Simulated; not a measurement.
## NaScSO: complex band structure

Aim: relax a made-up compound, NaScSO, and see how good a tunnel barrier it would be. It is built by putting S for part of the O in the NaScO2 structure of space group R-3m, with the volume rescaled by atomic radii. The parent structure comes from the Materials Project.

Program: an electronic-structure code. Level of theory: r2SCAN DFT, plane waves, PAW files, in the first sound run; inputs show where later runs differ. Results are calculated unless marked as measured.

The structure was built from a prototype and need not be the compound's stable phase.

## Step 1: The starting structure

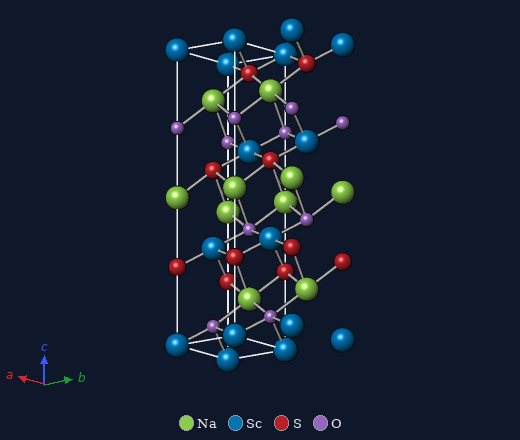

The starting structure, seen from a free direction (sodium green, scandium blue, sulfur red, oxygen purple). 1×2×1 cells are drawn. This picture shows the conventional cell, with its axes. Bonds to atoms that aren't drawn are left out. Some periodic images of atoms are drawn too.

## Step 2: Relaxing the new crystal

The substituted atoms don't fit the parent's cell, so cell and atoms relax together. A small smearing keeps the run stable in case the gap closes on the way.

The input, input.yaml:

```yaml
crystal:
  lattice:
    - [1.6424071026, 0.9482441828, 5.5976009235]
    - [-1.6424071026, 0.9482441828, 5.5976009235]
    - [0.0, -1.8964883656, 5.5976009235]
  atoms:
    - { symbol: Na, position: [0.5, 0.5, 0.5] }
    - { symbol: Sc, position: [0.0, 0.0, 0.0] }
    - { symbol: S, position: [0.73536121, 0.73536121, 0.73536121] }
    - { symbol: O, position: [0.26463879, 0.26463879, 0.26463879] }
kpoints:
  mp_grid: { grid: [8, 8, 8] }
scf:
  occupations: { method: gaussian, width: 0.03 }
hamiltonian:
  xc: r2scan
output:
  forces: true
  stress: true
relax:
  f_tol: 0.02
  max_steps: 60
  cell: {}
```

Run with:

```sh
> dft run input.yaml --threads 2 --pin off --max-ram 4096MiB --backend cpu --events-out ev --progress --plain --runs-dir out
```

Numbers of over 12 decimals in the logs are rounded to 6 here.

Output:

```text
basis.fft_grid_basis auto: the FFT boxes are laid along the combinations [[1, 0, -1], [0, 1, -1], [0, 0, 1]] of the cell's own vectors, 3.285, 3.285 and 5.910 Å long. The dense box has 24×24×45 points. Along the cell's own vectors, as sized, it would have 45×45×45, 3.52 times as many. Of the 6 symmetry operations that the crystal satisfies within crystal.symmetry.tolerance (time reversal apart; of a slab, those that  [...]
Engine: dft, aarch64-unknown-linux-gnu
Pseudopotentials: kind: paw
Pseudopotential: Na, paw, valence charge 9, recommended cutoff 500 eV (meta_gga), Na.paw
Pseudopotential: Sc, paw, valence charge 11, recommended cutoff 500 eV (meta_gga), Sc.paw
Pseudopotential: S, paw, valence charge 6, recommended cutoff 500 eV (meta_gga), S.paw
Pseudopotential: O, paw, valence charge 6, recommended cutoff 500 eV (meta_gga), O.paw
Functional definition: r2SCAN
  parameter k0 = 0.174
  parameter k1 = 0.065
  parameter a1 = 4.9479
  exchange = r2scan_x(k0 = k0, k1 = k1, a1 = a1)
  correlation = r2scan_c
Crystal: 4 atoms, lattice volume = 52.306 Å³
Basis set: ecut = 500 eV, 1311 PW (Γ), FFT grids on a1−a3, a2−a3, a3, exchange–correlation on 96×96×180 points (64 copies of the dense FFT grid, shifted against one another)
Bands: 20, of which v1, the nominal top of the filled ones, is band 16 counted from 1 (15 counted from 0)
Symmetry: 6 space group operations
Space group: R3m (ITA 160), of the structure as read, at distance tolerance 3.7e-5 Å
k-points: 65 of 512 (time reversal used)
Non-local potential: Na, projectors of the file, l = 0: 3, l = 1: 2, l = 2: 1
Non-local potential: Sc, projectors of the file, l = 0: 3, l = 1: 2, l = 2: 3, l = 3: 1
Non-local potential: S, projectors of the file, l = 0: 2, l = 1: 2, l = 2: 2
Non-local potential: O, projectors of the file, l = 0: 2, l = 1: 2, l = 2: 1
PAW form: soft (Blöchl's): semilocal exchange-correlation on the pseudo side does not see the compensation charge
PAW frozen core: Na, regenerated for the run's functional (the file was generated under x = pbe(κ = 0.804, μ = 0.219515), c = pbe(β = 0.066725))
PAW frozen core: Sc, regenerated for the run's functional (the file was generated under x = pbe(κ = 0.804, μ = 0.219515), c = pbe(β = 0.066725))
PAW frozen core: S, regenerated for the run's functional (the file was generated under x = pbe(κ = 0.804, μ = 0.219515), c = pbe(β = 0.066725))
PAW frozen core: O, regenerated for the run's functional (the file was generated under x = pbe(κ = 0.804, μ = 0.219515), c = pbe(β = 0.066725))
PAW one-centre angular grid: Na, 302 points (default); XC on 339 of its mesh's 2595 points in the sphere
PAW one-centre angular grid: Sc, 590 points (default); XC on 160 Gauss nodes
PAW one-centre angular grid: S, 302 points (default); XC on 160 Gauss nodes
PAW one-centre angular grid: O, 302 points (default); XC on 160 Gauss nodes
Initial density: superposition of atomic densities (neutral atoms: chi_scale 0, normalization atom), corrected by the library's trained network
Initial wavefunctions: pseudopotential atomic-orbital guess
Functional: x = r2scan, c = r2scan; τ floored in thin density (d = 2e-4 eV/Å³)
SCF iter   1: F=—  HF=-5108.529618 eV  |F-HF|=—  |Δ(HF+E_count)|=         —  Δρ=1.33e-2  dr2=1.23e-1  dr2_τ=1.06e-1  ethr=1.77e-3  ⟨swp⟩=6.1  Hψ=6606  notcnv=0
preconditioner: auto → none  [insulator: Δε(μ)=2.857 eV  Ē_g=19.134 eV  σ=0.030 eV  W_gap=1.00  n_scr=16 (ndim 8)  ℏωp=27.2 eV  f_vac=0.008  D(μ)=0.00/eV (n_scr^D=0)  ε∞_Penn≈3.0]
SCF iter   2: F=—  HF=-5108.649191 eV  |F-HF|=—  |Δ(HF+E_count)|=   1.20e-1  Δρ=1.30e-2  dr2=9.04e-2  dr2_τ=1.17e-2  ethr=3.83e-4  ⟨swp⟩=3.0  Hψ=3132  notcnv=0
SCF iter   3: F=—  HF=-5108.631393 eV  |F-HF|=—  |Δ(HF+E_count)|=   1.78e-2  Δρ=3.18e-3  dr2=4.15e-3  dr2_τ=4.14e-4  ethr=2.82e-4  ⟨swp⟩=2.1  Hψ=2073  notcnv=0
SCF iter   4: F=—  HF=-5108.631435 eV  |F-HF|=—  |Δ(HF+E_count)|=   4.13e-5  Δρ=1.44e-3  dr2=5.27e-4  dr2_τ=9.08e-5  ethr=1.30e-5  ⟨swp⟩=2.2  Hψ=2166  notcnv=0
SCF iter   5: F=—  HF=-5108.631529 eV  |F-HF|=—  |Δ(HF+E_count)|=   9.42e-5  Δρ=4.31e-4  dr2=6.87e-5  dr2_τ=9.50e-6  ethr=1.65e-6  ⟨swp⟩=2.0  Hψ=1730  notcnv=0
SCF iter   6: F=—  HF=-5108.631537 eV  |F-HF|=—  |Δ(HF+E_count)|=   8.18e-6  Δρ=1.20e-4  dr2=3.13e-6  dr2_τ=5.23e-7  ethr=2.15e-7  ⟨swp⟩=2.0  Hψ=1680  notcnv=0
SCF iter   7: F=—  HF=-5108.631540 eV  |F-HF|=—  |Δ(HF+E_count)|=   2.59e-6  Δρ=3.48e-5  dr2=2.84e-7  dr2_τ=4.19e-8  ethr=9.78e-9  ⟨swp⟩=2.9  Hψ=2564  notcnv=0
SCF iter   8: F=-5108.631540 eV  HF=-5108.631540 eV  |F-HF|=1.27e-8  |Δ(HF+E_count)|=   1.19e-7  Δρ=6.28e-6  dr2=2.32e-8  dr2_τ=1.56e-9  ethr=3.13e-10  ⟨swp⟩=4.9  Hψ=4334  notcnv=0
SCF 1 converged in 8 iterations: F = -5108.631540 eV  dr2 = 2.32e-8
  greatest PAW one-centre occupation: 1.000 electrons in one spin orbital (limit 2), on the Na atom at site 0 (counted from 0), in its partial waves of l = 0
relax step   1: F+E_penalty+E_count = -5108.63153981 eV  Δ(F+E_penalty+E_count) = +0.000e0 eV  max|allowed force component| = 7.886e0 eV/Å  Δτ_max = 0.0000 Å  P = +33.113 GPa  Ω = 52.306 Å³  (8 SCF iters, dr2 threshold 1.00e-7 eV, accepted)
Crystal: 4 atoms, lattice volume = 56.754 Å³
Basis set: ecut = 500 eV, 1443 PW (Γ), FFT grids on a1−a3, a2−a3, a3, exchange–correlation on 96×96×180 points (64 copies of the dense FFT grid, shifted against one another)
Initial density: handed on by an earlier stage of this run
Initial wavefunctions: those handed on with the density
iter 1 solved again at ethr=1.07e-3 eV; its pass at ethr=3.10e-3 eV (dr2=3.42e-1 eV) is discarded
SCF iter   1: F=—  HF=-5110.072472 eV  |F-HF|=—  |Δ(HF+E_count)|=         —  Δρ=2.47e-2  dr2=3.47e-1  dr2_τ=2.87e0  ethr=1.07e-3  ⟨swp⟩=1.0  Hψ=8530  notcnv=0
automatic band count: iteration 1 solves 19 bands in place of 20: the levels show a gap, and the empty bands left out lie too high to hold charge; the band table lists the bands solved (type scf.n_extra_bands for more)
preconditioner: auto → none  [insulator: Δε(μ)=2.198 eV  Ē_g=9.836 eV  σ=0.030 eV  W_gap=1.00  n_scr=16 (ndim 8)  ℏωp=19.7 eV  f_vac=0.006  D(μ)=0.00/eV (n_scr^D=0)  ε∞_Penn≈5.0]
SCF iter   2: F=—  HF=-5110.519741 eV  |F-HF|=—  |Δ(HF+E_count)|=   4.47e-1  Δρ=1.71e-2  dr2=1.76e-1  dr2_τ=2.02e-2  ethr=1.07e-3  ⟨swp⟩=3.0  Hψ=2530  notcnv=0
SCF iter   3: F=—  HF=-5110.484939 eV  |F-HF|=—  |Δ(HF+E_count)|=   3.48e-2  Δρ=7.72e-3  dr2=1.81e-2  dr2_τ=3.12e-3  ethr=5.49e-4  ⟨swp⟩=2.0  Hψ=2273  notcnv=0
SCF iter   4: F=—  HF=-5110.486213 eV  |F-HF|=—  |Δ(HF+E_count)|=   1.27e-3  Δρ=2.97e-3  dr2=1.95e-3  dr2_τ=4.12e-4  ethr=5.65e-5  ⟨swp⟩=2.0  Hψ=1800  notcnv=0
[...]
SCF iter   1: F=—  HF=-5110.554381 eV  |F-HF|=—  |Δ(HF+E_count)|=         —  Δρ=5.58e-3  dr2=1.96e-2  dr2_τ=1.96e-1  ethr=6.00e-5  ⟨swp⟩=1.0  Hψ=8363  notcnv=0
automatic band count: iteration 1 solves 19 bands in place of 20: the levels show a gap, and the empty bands left out lie too high to hold charge; the band table lists the bands solved (type scf.n_extra_bands for more)
preconditioner: auto → none  [insulator: Δε(μ)=1.993 eV  Ē_g=9.583 eV  σ=0.030 eV  W_gap=1.00  n_scr=16 (ndim 8)  ℏωp=19.3 eV  f_vac=0.010  D(μ)=0.00/eV (n_scr^D=0)  ε∞_Penn≈5.0]
SCF iter   2: F=—  HF=-5110.661869 eV  |F-HF|=—  |Δ(HF+E_count)|=   1.07e-1  Δρ=4.34e-3  dr2=1.66e-2  dr2_τ=1.15e-3  ethr=6.00e-5  ⟨swp⟩=2.4  Hψ=2442  notcnv=0
SCF iter   3: F=—  HF=-5110.658707 eV  |F-HF|=—  |Δ(HF+E_count)|=   3.16e-3  Δρ=1.87e-3  dr2=1.10e-3  dr2_τ=1.89e-4  ethr=5.20e-5  ⟨swp⟩=2.0  Hψ=1820  notcnv=0
SCF iter   4: F=—  HF=-5110.659065 eV  |F-HF|=—  |Δ(HF+E_count)|=   3.59e-4  Δρ=6.09e-4  dr2=1.21e-4  dr2_τ=1.53e-5  ethr=3.44e-6  ⟨swp⟩=2.0  Hψ=1902  notcnv=0
SCF iter   5: F=—  HF=-5110.659123 eV  |F-HF|=—  |Δ(HF+E_count)|=   5.82e-5  Δρ=1.88e-4  dr2=1.17e-5  dr2_τ=8.96e-7  ethr=3.77e-7  ⟨swp⟩=2.0  Hψ=1668  notcnv=0
SCF iter   6: F=—  HF=-5110.659128 eV  |F-HF|=—  |Δ(HF+E_count)|=   5.06e-6  Δρ=4.22e-5  dr2=1.35e-6  dr2_τ=1.01e-7  ethr=3.64e-8  ⟨swp⟩=2.0  Hψ=1755  notcnv=0
SCF iter   7: F=-5110.659128 eV  HF=-5110.659128 eV  |F-HF|=2.72e-8  |Δ(HF+E_count)|=   1.62e-7  Δρ=1.04e-5  dr2=4.89e-8  dr2_τ=5.12e-9  ethr=1.25e-9  ⟨swp⟩=4.2  Hψ=4041  notcnv=0
SCF 3 converged in 7 iterations: F = -5110.659128 eV  dr2 = 4.89e-8
relax step   3: F+E_penalty+E_count = -5110.65912807 eV  Δ(F+E_penalty+E_count) = -1.718e-1 eV  max|allowed force component| = 2.279e-1 eV/Å  Δτ_max = 0.0446 Å  P = +3.054 GPa  Ω = 59.440 Å³  energy of the carried Pulay correction = -2.640e-3 eV  (7 SCF iters, dr2 threshold 4.00e-7 eV, accepted)
[...]
relax step   4: F+E_penalty+E_count = -5110.68790457 eV  Δ(F+E_penalty+E_count) = -2.878e-2 eV  max|allowed force component| = 8.267e-2 eV/Å  Δτ_max = 0.0369 Å  P = -0.287 GPa  Ω = 62.021 Å³  energy of the carried Pulay correction = -3.515e-3 eV  (7 SCF iters, dr2 threshold 4.00e-7 eV, accepted)
[...]
relax step   5: F+E_penalty+E_count = -5110.68951691 eV  Δ(F+E_penalty+E_count) = -1.612e-3 eV  max|allowed force component| = 3.386e-2 eV/Å  Δτ_max = 0.0035 Å  P = -0.100 GPa  Ω = 61.964 Å³  energy of the carried Pulay correction = -3.496e-3 eV  (5 SCF iters, dr2 threshold 4.00e-7 eV, accepted)
[...]
relax step   6: F+E_penalty+E_count = -5110.68964717 eV  Δ(F+E_penalty+E_count) = -1.303e-4 eV  max|allowed force component| = 2.103e-2 eV/Å  Δτ_max = 0.0059 Å  P = -0.056 GPa  Ω = 62.013 Å³  energy of the carried Pulay correction = -3.512e-3 eV  (6 SCF iters, dr2 threshold 7.17e-8 eV, accepted)
[...]
relax step   7: F+E_penalty+E_count = -5110.68968654 eV  Δ(F+E_penalty+E_count) = -3.937e-5 eV  max|allowed force component| = 9.504e-3 eV/Å  Δτ_max = 0.0019 Å  P = -0.000 GPa  Ω = 61.981 Å³  energy of the carried Pulay correction = -3.502e-3 eV  (5 SCF iters, dr2 threshold 2.76e-8 eV, accepted)
[...]
relax step   8: F+E_penalty+E_count = -5110.69422160 eV  Δ(F+E_penalty+E_count) = -4.535e-3 eV  max|allowed force component| = 8.848e-3 eV/Å  Δτ_max = 0.0000 Å  P = +0.046 GPa  Ω = 61.981 Å³  stress off target by 6.75e-2 GPa  SCF on the basis re-selected at this cell (its energy is not comparable with the rows above)  (9 SCF iters)
[...]
relax step   9: F+E_penalty+E_count = -5110.69421989 eV  Δ(F+E_penalty+E_count) = +1.702e-6 eV  max|allowed force component| = 6.930e-4 eV/Å  Δτ_max = 0.0008 Å  P = +0.003 GPa  Ω = 62.019 Å³  energy of the carried Pulay correction = -1.277e-5 eV  (5 SCF iters, dr2 threshold 1.14e-8 eV, accepted)
iter 1 solved again at ethr=6.65e-8 eV; its pass at ethr=3.10e-3 eV (dr2=2.13e-5 eV) is discarded
SCF iter   1: F=—  HF=-5110.694229 eV  |F-HF|=—  |Δ(HF+E_count)|=         —  Δρ=3.31e-5  dr2=1.51e-8  dr2_τ=1.63e-9  ethr=6.65e-8  ⟨swp⟩=3.8  Hψ=9696  notcnv=0
preconditioner: auto → none  [insulator: Δε(μ)=2.189 eV  Ē_g=9.752 eV  σ=0.030 eV  W_gap=1.00  n_scr=16 (ndim 8)  ℏωp=18.9 eV  f_vac=0.015  D(μ)=0.00/eV (n_scr^D=0)  ε∞_Penn≈4.7]
SCF iter   2: F=—  HF=-5110.694234 eV  |F-HF|=—  |Δ(HF+E_count)|=   5.46e-6  Δρ=1.66e-5  dr2=4.37e-9  dr2_τ=7.87e-8  ethr=4.71e-11  ⟨swp⟩=2.3  Hψ=2221  notcnv=0
SCF iter   3: F=—  HF=-5110.694235 eV  |F-HF|=—  |Δ(HF+E_count)|=   8.46e-7  Δρ=5.61e-6  dr2=4.59e-9  dr2_τ=8.18e-9  ethr=1.37e-11  ⟨swp⟩=2.0  Hψ=2166  notcnv=0
SCF iter   4: F=—  HF=-5110.694235 eV  |F-HF|=—  |Δ(HF+E_count)|=   9.93e-8  Δρ=5.74e-7  dr2=5.80e-11  dr2_τ=6.11e-11  ethr=1.37e-11  ⟨swp⟩=2.0  Hψ=1779  notcnv=0
SCF iter   5: F=-5110.694235 eV  HF=-5110.694235 eV  |F-HF|=7.28e-12  |Δ(HF+E_count)|=   1.13e-9  Δρ=1.68e-7  dr2=1.94e-11  dr2_τ=2.13e-12  ethr=1.00e-12  ⟨swp⟩=4.1  Hψ=4102  notcnv=0
SCF 10 converged in 5 iterations: F = -5110.694235 eV  dr2 = 1.94e-11
relax step  10: F+E_penalty+E_count = -5110.69423501 eV  Δ(F+E_penalty+E_count) = -1.512e-5 eV  max|allowed force component| = 8.166e-4 eV/Å  Δτ_max = 0.0000 Å  P = +0.003 GPa  Ω = 62.019 Å³  stress off target by 5.81e-3 GPa  SCF on the basis re-selected at this cell (its energy is not comparable with the rows above)  (5 SCF iters)
basis re-selected at this cell: Δ(F+E_penalty+E_count) = -1.512e-5 eV, ΔP = -0.000 GPa vs the last step (what re-selecting the basis moved, of the pressure what is left beyond the Pulay correction that the steps carried, after the strain that the cell walked since its last selection, with what the two solves' SCF thresholds leave and, on support functions, any second-order correction that the steps lacked; it is no m [...]
SCF converged after 5 iterations
Free energy (F): -5110.694235 eV
Harris-Foulkes:  -5110.694235 eV  (|F-HF|=7.28e-12)
Internal energy: -5110.694235 eV  (E = F + TS)
E sigma→0 (E₀):  -5110.694235 eV
Fermi energy:    8.559678 eV
--- Per-component energies (eV) ---
  E_band       = -382.868283
  E_kinetic    = 668.831896
  E_local      = -2521.135817  (includes V_loc(G=0)·N_el)
  E_nonlocal   = 269.603328
  E_hartree    = 895.466448
  E_xc         = -306.422465
  E_vxc        = -403.033755  (∫ρ·V_xc dr)
  E_paw        = -1999.636362  (= ΣΔE_a)
  E_vpaw       = -213.786781  (= ΣTr[D̂ρ^β])
  E_aug_tail   = 0.000976  (compensation charges beyond the density's cutoff)
  E_vtau       = 25.719053  (kinetic-family band-sum trace: ∫τ·v_τ [+ j·A + Jᵃ·Aᵃ] dr)
  E_ewald      = -2116.995772
  E_core_change = -0.406467  (= ΣΔE_core)
  E_smearing   = -0.000000  (= −TS)
  E_closure    = -0.000000  (closes the sum)
  Σ components = -5110.694235   (vs F -5110.694235, Δ=0.00e0)
--- Forces (eV/Å), atoms counted from 1 ---
  atom   1  Na     0.00000000     0.00000000    -0.00007209
  atom   2  Sc     0.00000000    -0.00000000     0.00081583
  atom   3  S      0.00000000    -0.00000000    -0.00038334
  atom   4  O     -0.00000000     0.00000000    -0.00036358
  max |Σ_I F_I| component: 3.17e-6 eV/Å
--- Stress (GPa, compression-positive) ---
        0.001322       0.000000      -0.000000
        0.000000       0.001322      -0.000000
       -0.000000      -0.000000       0.005809
  P = ⅓ Tr σ = 0.0028 GPa (0.028 kbar)
--- Relaxed structure (8 steps of the walk, 8 accepted, 2 SCFs on fresh bases) ---
  F+E_penalty+E_count = -5110.69423501 eV   max|allowed force component| = 8.166e-4 eV/Å   (the final SCF, on the basis selected at the relaxed cell)
  cell:  # Å, volume = 62.0189 Å³
    - [1.716339, 0.990929, 6.077534]
    - [-1.716339, 0.990929, 6.077534]
    - [0, -1.981858, 6.077534]
  atoms:
    - { symbol: Na, position: [0.508144, 0.508144, 0.508144] }
    - { symbol: Sc, position: [-0.014012, -0.014012, -0.014012] }
    - { symbol: S, position: [0.739344, 0.739344, 0.739344] }
    - { symbol: O, position: [0.266525, 0.266525, 0.266525] }
```

Run time: 85 s. Hardware: 2 threads of Arm Neoverse V1, shared host; peak memory 0.59 GiB; 2.8 min of CPU time.

The steps of the relaxation:

```tsv
step	energy less that of the first step (eV)	largest force component (eV/Å)	pressure (GPa)	volume (Å³)
1	0.0000	7.8860	33.11	52.31
2	-1.8558	1.5303	9.59	56.75
3	-2.0276	0.2279	3.05	59.44
4	-2.0564	0.0827	-0.29	62.02
5	-2.0580	0.0339	-0.10	61.96
6	-2.0581	0.0210	-0.06	62.01
7	-2.0581	0.0095	0.00	61.98
8*	-2.0627	0.0088	0.05	61.98
9	-2.0627	0.0007	0.00	62.02
10*	-2.0627	0.0008	0.00	62.02
```

Relaxation steps marked * repeat the geometry before them on a plane-wave basis chosen anew for their cell, so energy and pressure can jump there.

The run keeps the 6 symmetry operations that it works with, so distortions that break them were not tested.

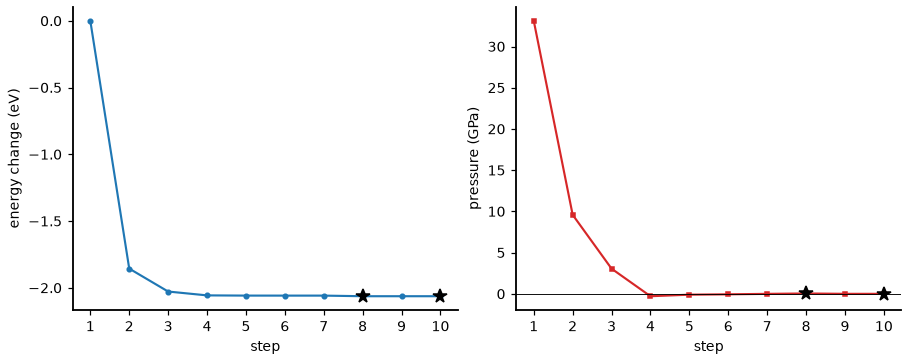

Energy and pressure along the relaxation. Stars mark steps on a basis chosen anew.

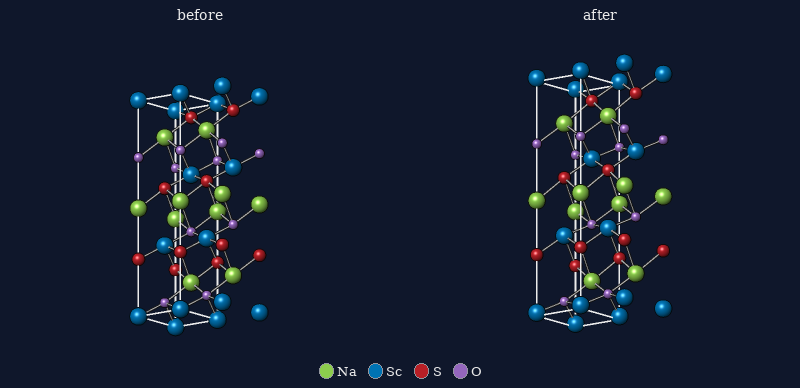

Before and after, at one scale. Bonds to atoms that aren't drawn are left out.

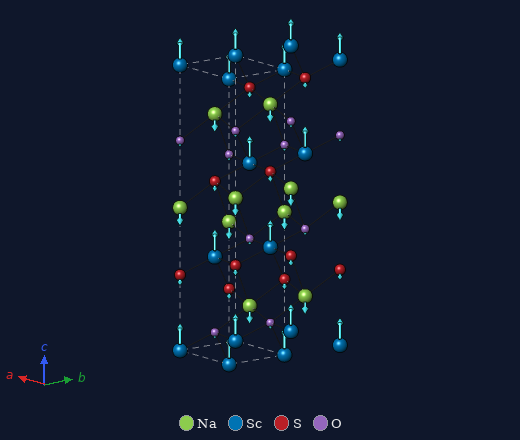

Displacements in the relaxation, exaggerated, measured against the changing cell; the longest in the cell stands for 0.26 Å. Bonds to atoms that aren't drawn are left out. 1×2×1 conventional cells are drawn. Some periodic images of atoms are drawn too.

```tsv
conventional cell, symmetrised	before	after	change
a (Å)	3.285	3.433	+4.5 %
b (Å)	3.285	3.433	+4.5 %
c (Å)	16.793	18.233	+8.6 %
volume (Å³/atom)	13.08	15.50	+18.6 %
```

The atoms that moved most (Å, as changes of fractional coordinates times the final cell):

```tsv
atom	dx	dy	dz	length
Sc2	0.000	0.000	-0.255	0.255
Na1	0.000	0.000	0.148	0.148
S3	0.000	0.000	0.073	0.073
O4	0.000	0.000	0.034	0.034
```

Final coordinates:

```cif
data_structure
_symmetry_space_group_name_H-M 'P 1'
_symmetry_Int_Tables_number 1
_cell_length_a 6.3925
_cell_length_b 6.3925
_cell_length_c 6.3925
_cell_angle_alpha 31.149
_cell_angle_beta 31.149
_cell_angle_gamma 31.149
_cell_volume 62.02
loop_
_atom_site_label
_atom_site_type_symbol
_atom_site_fract_x
_atom_site_fract_y
_atom_site_fract_z
_atom_site_occupancy
Na1 Na 0.50814 0.50814 0.50814 1
Sc2 Sc 0.98599 0.98599 0.98599 1
S3 S 0.73934 0.73934 0.73934 1
O4 O 0.26652 0.26652 0.26652 1
```

Numbers from this step:

```
free energy  : -5110.6942 eV
Fermi energy : 8.560 eV
pressure     : 0.002817 GPa
```

The largest force component on a free atom ends at 8.2e-4 eV/Å.

(Part 1 of 4 ends here.)

[Logs are printed without paths, hosts, clocks, repeated set-up lines and the standing remarks that a program may print on its own settings, such as how far it seeks lower states.]

[Hosts, paths, dates, database ids (printed as entryN), source tags and the programs' standing remarks are cut or masked in the printed files.]
